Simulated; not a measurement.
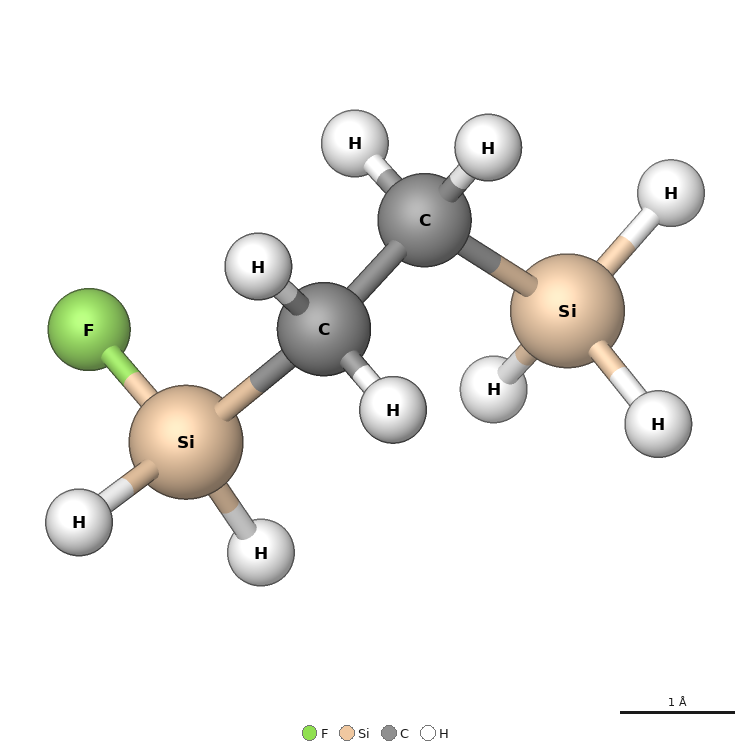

The picture shows the input geometry.

The calculation was set up as follows.

```yaml
crystal:
  periodic: [false, false, false]
  atoms:
    - {symbol: F, position_ang: [1.093337, 0.958563, 2.243994]}
    - {symbol: Si, position_ang: [-0.284122, 1.217440, 1.461328]}
    - {symbol: C, position_ang: [-0.836556, -0.377354, 0.671889]}
    - {symbol: C, position_ang: [0.203371, -1.091632, -0.201399]}
    - {symbol: Si, position_ang: [0.675841, -0.216834, -1.798362]}
    - {symbol: H, position_ang: [-1.287481, 1.680506, 2.453273]}
    - {symbol: H, position_ang: [-0.028271, 2.288583, 0.466471]}
    - {symbol: H, position_ang: [-1.742266, -0.151775, 0.093887]}
    - {symbol: H, position_ang: [-1.163666, -1.036705, 1.485001]}
    - {symbol: H, position_ang: [1.120885, -1.271329, 0.369135]}
    - {symbol: H, position_ang: [-0.168134, -2.082591, -0.485925]}
    - {symbol: H, position_ang: [-0.551161, 0.131285, -2.567262]}
    - {symbol: H, position_ang: [1.524127, -1.114199, -2.627114]}
    - {symbol: H, position_ang: [1.431000, 1.036843, -1.536215]}
basis:
  gaussian: {orbitals: def2-SVP}
hamiltonian: {xc: {name: r2SCAN}}
correlation: {method: rpa}
md: {timestep: 2 fs, n_steps: 50, ensemble: nvt_langevin, temperature: 700, initial_velocities: maxwell_boltzmann, friction: 0.01, seed: 558}
```

Command:

```sh
dft run in.yaml --threads 4 --pin off --events-out ev --progress --plain --max-ram 10444MiB
```

Result:

```
Error: forces are implemented only for Hartree–Fock and Kohn–Sham states of molecules, for MP2, coupled cluster and FCI on these and for active spaces without a correction or with SC-NEVPT2: ask for no forces
```

The input was rejected before any iteration.

The calculation behind this (14 atoms in its input) lasted 0.05 s of wall time on 4 threads of AMD EPYC 9R45. The host was shared, and the program was a development build.
